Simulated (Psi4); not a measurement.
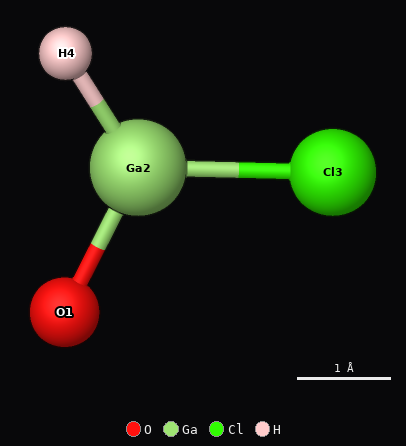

**Figure 1.** The structure as given in the input (ball-and-stick view, seen at a tilt; atoms are numbered from 1 in the order of the input). Sticks mark near contacts.

# Excited-state calculation, with input and output: GaHClO

- system: GaHClO, multiplicity 2, SMILES [O][GaH][Cl]
- method: TDHF/cc-pVTZ, UHF (Psi4 1.11)

The geometry comes from this level: PBE0-D4/def2-TZVP.

Input file (job.in)
```python
memory 1600 MB

molecule molecule1 {
  0 2
  O     -3.28774551    -0.22242076    -0.40099988
  Ga     0.05839254     0.27268748    -0.11565124
  Cl     1.98553524    -2.94287049     1.33943788
  H      1.34869754     2.77884227    -0.86114819
  units bohr
  symmetry c1
}

set globals {
  basis cc-pVTZ
  reference uhf
  save_jk true
}

from psi4.driver.procrouting.response.scf_response import tdscf_excitations
E, wfn = energy("hf", return_wfn=True)
states = tdscf_excitations(wfn, states=3, tda=False)
```

Hardware: 1 thread of AMD EPYC (Zen 3), 192 GiB of memory available, shared host.

Run as:
```bash
psi4 job.in job.out -n 1
```

Log
```
Psi4 1.11 release

   => Loading Basis Set <=

    Name: CC-PVTZ
    Role: ORBITAL
    Keyword: BASIS

         ---------------------------------------------------------
                                   SCF
                              UHF Reference
                        1 Threads,   1525 MiB Core
         ---------------------------------------------------------

  ==> Geometry <==

    Molecular point group: c1
    Full point group: C1

    Geometry (in Bohr), charge = 0, multiplicity = 2:

       Center              X                  Y                   Z               Mass
    ------------   -----------------  -----------------  -----------------  -----------------
         O           -3.471609795612     0.479586415784    -0.662258546373    15.994914619570
         GA          -0.125471745612     0.974694655784    -0.376909906373    68.925573500000
         CL           1.801670954388    -2.240863314216     1.078179213627    34.968852682000
         H            1.164833254388     3.480849445784    -1.122406856373     1.007825032230

  Running in c1 symmetry.

  Rotational constants: A =      0.53708  B =      0.11750  C =      0.09641 [cm^-1]
  Rotational constants: A =  16101.19618  B =   3522.54846  C =   2890.23555 [MHz]
  Nuclear repulsion =  240.936455086215517

  Charge       = 0
  Multiplicity = 2
  Electrons    = 57
  Nalpha       = 29
  Nbeta        = 28

  ==> Algorithm <==

  SCF Algorithm Type is DF.
  DIIS enabled.
  MOM disabled.
  Fractional occupation disabled.
  Guess Type is SAD.
  Energy threshold   = 1.00e-06
  Density threshold  = 1.00e-06
  Integral threshold = 1.00e-12

  ==> Primary Basis <==

  Basis Set: CC-PVTZ
    Blend: CC-PVTZ
    Number of shells: 43
    Number of basis functions: 121
    Number of Cartesian functions: 138
    Spherical Harmonics?: true
    Max angular momentum: 3

   => Loading Basis Set <=

    Name: (CC-PVTZ AUX)
    Role: JKFIT
    Keyword: DF_BASIS_SCF

  ==> Integral Setup <==

  DFHelper Memory: AOs need 0.052 GiB; user supplied 1.118 GiB.
  SCF_SUBTYPE=INCORE selected. In-core MEM_DF algorithm will be used.
  Using in-core AOs.

  ==> MemDFJK: Density-Fitted J/K Matrices <==

    J tasked:                   Yes
    K tasked:                   Yes
    wK tasked:                   No
    Memory [MiB]:              1144
    Algorithm:                 Core
    Schwarz Cutoff:           1E-12
    Mask sparsity (%):       0.0000
    Fitting Condition:        1E-10

   => Auxiliary Basis Set <=

  Basis Set: (CC-PVTZ AUX)
    Blend: CC-PVTZ-JKFIT
    Number of shells: 123
    Number of basis functions: 437
    Number of Cartesian functions: 545
    Spherical Harmonics?: true
    Max angular momentum: 4

  Minimum eigenvalue in the overlap matrix is 2.3918862900E-03.
  Reciprocal condition number of the overlap matrix is 5.7948575024E-04.
    Using symmetric orthogonalization.

  ==> Pre-Iterations <==

  SCF Guess: Superposition of Atomic Densities via on-the-fly atomic UHF (no occupation information).

   -------------------------
    Irrep   Nso     Nmo
   -------------------------
     A        121     121
   -------------------------
    Total     121     121
   -------------------------

  ==> Iterations <==

                           Total Energy        Delta E     RMS |[F,P]|

   @DF-UHF iter SAD: -2453.49390590862322   -2.45349e+03   0.00000e+00
   @DF-UHF iter   1: -2456.85361288803551   -3.35971e+00   1.64676e-02 ADIIS/DIIS
   @DF-UHF iter   2: -2457.28392674308179   -4.30314e-01   1.60012e-02 ADIIS/DIIS
   @DF-UHF iter   3: -2458.22663109237328   -9.42704e-01   1.45202e-03 ADIIS/DIIS
   @DF-UHF iter   4: -2458.27513207297625   -4.85010e-02   8.00611e-04 ADIIS/DIIS
   @DF-UHF iter   5: -2458.28977595329934   -1.46439e-02   4.77560e-04 ADIIS/DIIS
   @DF-UHF iter   6: -2458.29631455363187   -6.53860e-03   2.82615e-04 ADIIS/DIIS
   @DF-UHF iter   7: -2458.29988044019865   -3.56589e-03   2.43483e-04 ADIIS/DIIS
   @DF-UHF iter   8: -2458.30369179036461   -3.81135e-03   2.12025e-04 ADIIS/DIIS
   @DF-UHF iter   9: -2458.30893708632857   -5.24530e-03   1.70403e-04 ADIIS/DIIS
   @DF-UHF iter  10: -2458.31195242837748   -3.01534e-03   1.15395e-04 ADIIS/DIIS
   @DF-UHF iter  11: -2458.31403783398218   -2.08541e-03   1.53095e-04 ADIIS/DIIS
   @DF-UHF iter  12: -2458.31410430208371   -6.64681e-05   8.09128e-05 DIIS
   @DF-UHF iter  13: -2458.31427988024234   -1.75578e-04   6.68856e-05 DIIS
   @DF-UHF iter  14: -2458.31431722945990   -3.73492e-05   2.33269e-05 DIIS
   @DF-UHF iter  15: -2458.31432289486565   -5.66541e-06   3.33540e-06 DIIS
   @DF-UHF iter  16: -2458.31432317509143   -2.80226e-07   1.36864e-06 DIIS
   @DF-UHF iter  17: -2458.31432321369766   -3.86062e-08   1.01086e-06 DIIS
   @DF-UHF iter  18: -2458.31432323389799   -2.02003e-08   2.95242e-07 DIIS
  Energy and wave function converged.

  ==> Post-Iterations <==

   @Spin Contamination Metric:   9.214185453E-03
   @S^2 Expected:                7.500000000E-01
   @S^2 Observed:                7.592141855E-01
   @S   Expected:                5.000000000E-01
   @S   Observed:                5.000000000E-01

    Orbital Energies [Eh]
    ---------------------

    Alpha Occupied:

       1A   -378.860948     2A   -104.830917     3A    -48.211858
       4A    -42.540980     5A    -42.538212     6A    -42.537260
       7A    -20.613302     8A    -10.556908     9A     -8.023537
      10A     -8.022280    11A     -8.022188    12A     -6.446285
      13A     -4.542709    14A     -4.538045    15A     -4.535827
      16A     -1.354116    17A     -1.259664    18A     -1.254887
      19A     -1.251378    20A     -1.250795    21A     -1.230187
      22A     -1.077996    23A     -0.642832    24A     -0.635146
      25A     -0.544064    26A     -0.540156    27A     -0.496928
      28A     -0.473870    29A     -0.462656

    Alpha Virtual:

      30A      0.048756    31A      0.090355    32A      0.121670
      33A      0.149569    34A      0.198978    35A      0.278514
      36A      0.298883    37A      0.302380    38A      0.315364
      39A      0.335476    40A      0.344476    41A      0.385361
      42A      0.445003    43A      0.521747    44A      0.542047
      45A      0.574830    46A      0.631077    47A      0.660649
      48A      0.695807    49A      0.739790    50A      0.742438
      51A      0.782023    52A      0.811158    53A      0.871651
      54A      0.921505    55A      0.953103    56A      1.023436
      57A      1.072176    58A      1.076962    59A      1.096849
      60A      1.106789    61A      1.120764    62A      1.138643
      63A      1.170067    64A      1.220611    65A      1.263023
      66A      1.279499    67A      1.338533    68A      1.436155
      69A      1.494401    70A      1.574672    71A      1.753519
      72A      1.789290    73A      1.798944    74A      2.069606
      75A      2.133445    76A      2.202361    77A      2.259906
      78A      2.276417    79A      2.277632    80A      2.323377
      81A      2.354862    82A      2.379898    83A      2.406929
      84A      2.414685    85A      2.418915    86A      2.473059
      87A      2.520635    88A      2.548334    89A      2.584109
      90A      2.610426    91A      2.639107    92A      2.773857
      93A      2.806985    94A      2.862455    95A      3.034078
      96A      3.427127    97A      3.562484    98A      3.628675
      99A      3.766992   100A      3.941087   101A      4.111254
     102A      4.131562   103A      4.180021   104A      4.199436
     105A      4.380081   106A      4.577097   107A      4.807550
     108A      5.304216   109A      5.522411   110A      5.528096
     111A      5.563163   112A      5.580345   113A      5.630947
     114A      5.644550   115A      5.652164   116A      6.702123
     117A      6.720544   118A      6.992753   119A      7.015230
     120A      7.125329   121A      9.242510

    Beta Occupied:

       1A   -378.861152     2A   -104.830791     3A    -48.211685
       4A    -42.540992     5A    -42.537885     6A    -42.537038
       7A    -20.573929     8A    -10.556774     9A     -8.023063
      10A     -8.022246    11A     -8.022047    12A     -6.446252
      13A     -4.542817    14A     -4.537414    15A     -4.535541
      16A     -1.273350    17A     -1.258695    18A     -1.255018
      19A     -1.251390    20A     -1.247431    21A     -1.144007
      22A     -1.075287    23A     -0.619284    24A     -0.512463
      25A     -0.502358    26A     -0.496530    27A     -0.469328
      28A     -0.457760

    Beta Virtual:

      29A      0.050123    30A      0.064017    31A      0.095856
      32A      0.141017    33A      0.160096    34A      0.214820
      35A      0.276907    36A      0.299546    37A      0.309066
      38A      0.333411    39A      0.340099    40A      0.345477
      41A      0.399900    42A      0.450574    43A      0.521887
      44A      0.549683    45A      0.576669    46A      0.637525
      47A      0.661245    48A      0.696654    49A      0.743021
      50A      0.750651    51A      0.795649    52A      0.841588
      53A      0.878017    54A      0.931329    55A      1.021710
      56A      1.024739    57A      1.073258    58A      1.083961
      59A      1.107543    60A      1.115077    61A      1.127956
      62A      1.138197    63A      1.171479    64A      1.226441
      65A      1.268551    66A      1.279853    67A      1.341685
      68A      1.456812    69A      1.509913    70A      1.601216
      71A      1.765635    72A      1.863477    73A      1.865178
      74A      2.073996    75A      2.137237    76A      2.242316
      77A      2.262674    78A      2.277885    79A      2.279874
      80A      2.324277    81A      2.355637    82A      2.389841
      83A      2.408922    84A      2.415244    85A      2.419149
      86A      2.473983    87A      2.528955    88A      2.556709
      89A      2.595241    90A      2.610440    91A      2.644769
      92A      2.774045    93A      2.809497    94A      2.866798
      95A      3.035203    96A      3.428483    97A      3.562868
      98A      3.629898    99A      3.767459   100A      3.953094
     101A      4.115975   102A      4.194572   103A      4.199293
     104A      4.208186   105A      4.445073   106A      4.601053
     107A      4.810645   108A      5.306237   109A      5.582798
     110A      5.585074   111A      5.605324   112A      5.623078
     113A      5.640092   114A      5.669638   115A      5.705196
     116A      6.796397   117A      6.815934   118A      7.012477
     119A      7.100528   120A      7.158860   121A      9.286912

    Final Occupation by Irrep:
              A
    DOCC [    28 ]
    SOCC [     1 ]
    NA   [    29 ]
    NB   [    28 ]

  @DF-UHF Final Energy: -2458.31432323389799

   => Energetics <=

    Nuclear Repulsion Energy =            240.9364550862155170
    One-Electron Energy =               -3904.8631152469479275
    Two-Electron Energy =                1205.6123369268343595
    Total Energy =                      -2458.3143232338979942

  UHF NO Occupations:
  HONO-2 :   27  A 1.9985603
  HONO-1 :   28  A 1.9978961
  HONO-0 :   29  A 1.0000000
  LUNO+0 :   30  A 0.0021039
  LUNO+1 :   31  A 0.0014397
  LUNO+2 :   32  A 0.0009493
  LUNO+3 :   33  A 0.0001113

Computation Completed

Properties will be evaluated at   0.000000,   0.000000,   0.000000 [a0]

Properties computed using the SCF density matrix

 Multipole Moments:

 ------------------------------------------------------------------------------------
     Multipole            Electronic (a.u.)      Nuclear  (a.u.)        Total (a.u.)
 ------------------------------------------------------------------------------------

 L = 1.  Multiply by 2.5417464519 to convert [e a0] to [Debye]
 Dipole X            :          0.3159720            0.1307370            0.4467090
 Dipole Y            :          1.2708445           -0.5616012            0.7092433
 Dipole Z            :         -0.4228968            0.2243643           -0.1985324
 Magnitude           :                                                    0.8613884

 ------------------------------------------------------------------------------------

	total time  =         10 seconds =       0.17 minutes

******************************************************************************************
**********                               WARNING                                **********
**********       The names of excited state variables changed between 1.5       **********
**********     and 1.6. For a quick solution, remove the symmetry specifier     **********
**********   from the variable name. For full details, see 'Notes on Psivars'   **********
**********                        in the documentation.                         **********
******************************************************************************************

         ---------------------------------------------------------
                         TDSCF excitation energies
         ---------------------------------------------------------

  ==> Options <==

     Residual threshold  : 1.0000e-04
     Initial guess       : denominators
     Reference           : UHF
     Solver type         : RPA (Hamiltonian)

  ==> Requested Excitations <==

      3 singlet states with A symmetry

  ==> Seeking the lowest 3 singlet states with A symmetry

                        Generalized Hamiltonian Solver

  ==> Options <==

    Max number of iterations        = 60
    Eigenvector tolerance           = 1.0000e-04
    Max number of expansion vectors = 600

  => Iterations <=
                              Max[D[value]]     Max[|R|]   # vectors
  HamiltonianSolver iter   1:   3.01004e-01  4.50790e-01     12
  HamiltonianSolver iter   2:   1.46766e-01  3.89757e-01     18
  HamiltonianSolver iter   3:   8.04787e-02  1.37379e-01     24
  HamiltonianSolver iter   4:   4.77884e-03  4.08908e-02     30
  HamiltonianSolver iter   5:   3.72481e-04  1.28255e-02     36
  HamiltonianSolver iter   6:   4.62892e-05  7.90966e-03     42
  HamiltonianSolver iter   7:   1.87276e-05  5.49541e-03     48
  HamiltonianSolver iter   8:   7.22185e-06  2.73458e-03     54
  HamiltonianSolver iter   9:   1.54751e-06  1.31604e-03     58
  HamiltonianSolver iter  10:   2.79327e-07  5.24025e-04     62
  HamiltonianSolver iter  11:   4.12804e-08  2.64012e-04     64
  HamiltonianSolver iter  12:   1.51219e-08  1.96774e-04     66
  HamiltonianSolver iter  13:   1.77947e-08  2.53589e-04     68
  HamiltonianSolver iter  14:   2.52817e-08  2.30898e-04     70
  HamiltonianSolver iter  15:   7.40331e-09  9.11821e-05     72      Converged

******************************************************************************************
**********                               WARNING                                **********
**********  Length-gauge rotatory strengths are **NOT** gauge-origin invariant  **********
******************************************************************************************

                                    Excitation Energy         Total Energy        Oscillator Strength             Rotatory Strength
     #   Sym: GS->ES (Trans)        au              eV              au          au (length)    au (velocity)    au (length)    au (velocity)
    ---- -------------------- --------------- --------------- --------------- --------------- --------------- --------------- ---------------
     1        A->A (1 A)       0.01611         0.43830        -2458.29822      0.0000          0.0000          0.0000         -0.0000
     2        A->A (1 A)       0.06815         1.85449        -2458.24617      0.0000          0.0000         -0.0000         -0.0000
     3        A->A (1 A)       0.25714         6.99709        -2458.05718      0.0000          0.0000         -0.0000         -0.0000

Contributing excitations and de-excitations
Only contributions with abs(coeff) > 1.00e-01 will be printed:

Excited State    1 (1 A):   0.01611 au   2828.75 nm f = 0.0000
Alpha orbitals:
  Sums of squares: Xssq =  2.531573e-03; Yssq =  2.321291e-03; Xssq - Yssq =  2.102824e-04
Beta orbitals:
  Sums of squares: Xssq =  1.045642e+00; Yssq =  4.585227e-02; Xssq - Yssq =  9.997897e-01
     26a (b) ->  30a (b)    0.709929 (50.400%)
     26a (b) ->  31a (b)    0.133249 ( 1.776%)
     26a (b) ->  32a (b)   -0.238774 ( 5.701%)
     26a (b) ->  33a (b)   -0.270001 ( 7.290%)
     26a (b) ->  34a (b)    0.240178 ( 5.769%)
     26a (b) ->  38a (b)   -0.115391 ( 1.332%)
     26a (b) ->  39a (b)   -0.134981 ( 1.822%)
     26a (b) ->  41a (b)    0.134989 ( 1.822%)
     27a (b) ->  30a (b)    0.412306 (17.000%)
     27a (b) ->  32a (b)   -0.136866 ( 1.873%)
     27a (b) ->  33a (b)   -0.152312 ( 2.320%)
     27a (b) ->  34a (b)    0.135944 ( 1.848%)
     26a (b) <-  30a (b)    0.144281 ( 2.082%)

Excited State    2 (1 A):   0.06815 au   668.56 nm f = 0.0000
Alpha orbitals:
  Sums of squares: Xssq =  2.284652e-03; Yssq =  1.668461e-03; Xssq - Yssq =  6.161917e-04
Beta orbitals:
  Sums of squares: Xssq =  1.004340e+00; Yssq =  4.956402e-03; Xssq - Yssq =  9.993838e-01
     23a (b) ->  30a (b)   -0.340887 (11.620%)
     23a (b) ->  32a (b)    0.120729 ( 1.458%)
     23a (b) ->  33a (b)    0.132999 ( 1.769%)
     23a (b) ->  34a (b)   -0.120992 ( 1.464%)
     24a (b) ->  30a (b)   -0.627701 (39.401%)
     24a (b) ->  31a (b)   -0.118471 ( 1.404%)
     24a (b) ->  32a (b)    0.204920 ( 4.199%)
     24a (b) ->  33a (b)    0.232838 ( 5.421%)
     24a (b) ->  34a (b)   -0.203555 ( 4.143%)
     24a (b) ->  39a (b)    0.111203 ( 1.237%)
     24a (b) ->  41a (b)   -0.110600 ( 1.223%)
     25a (b) ->  30a (b)   -0.128046 ( 1.640%)
     28a (b) ->  30a (b)   -0.365605 (13.367%)
     28a (b) ->  32a (b)    0.110802 ( 1.228%)
     28a (b) ->  33a (b)    0.127161 ( 1.617%)
     28a (b) ->  34a (b)   -0.112267 ( 1.260%)

Excited State    3 (1 A):   0.25714 au   177.19 nm f = 0.0000
Alpha orbitals:
  Sums of squares: Xssq =  4.292887e-01; Yssq =  3.323112e-03; Xssq - Yssq =  4.259656e-01
     26a (a) ->  30a (a)    0.192949 ( 3.723%)
     27a (a) ->  30a (a)   -0.374222 (14.004%)
     29a (a) ->  30a (a)   -0.445065 (19.808%)
Beta orbitals:
  Sums of squares: Xssq =  5.778418e-01; Yssq =  3.807452e-03; Xssq - Yssq =  5.740344e-01
     23a (b) ->  29a (b)    0.120486 ( 1.452%)
     24a (b) ->  29a (b)   -0.268988 ( 7.235%)
     25a (b) ->  29a (b)    0.320015 (10.241%)
     28a (b) ->  29a (b)   -0.578512 (33.468%)
     28a (b) ->  35a (b)   -0.115566 ( 1.336%)

******************************************************************************************
**********                               WARNING                                **********
**********       The names of excited state variables changed between 1.5       **********
**********     and 1.6. For a quick solution, remove the symmetry specifier     **********
**********   from the variable name. For full details, see 'Notes on Psivars'   **********
**********                        in the documentation.                         **********
******************************************************************************************

    Psi4 run time: 0:00:30.99
```

Key numbers

| quantity | value |
| --- | --- |
| outcome | converged |
| total energy | −2458.314323 hartree |
| basis functions | 121 |
| ⟨S²⟩ | 0.759 |
| dipole moment | 2.19 D |
| lowest excitation | 0.44 eV |
| wall time | 34 s |
| peak memory | 0.63 GiB |
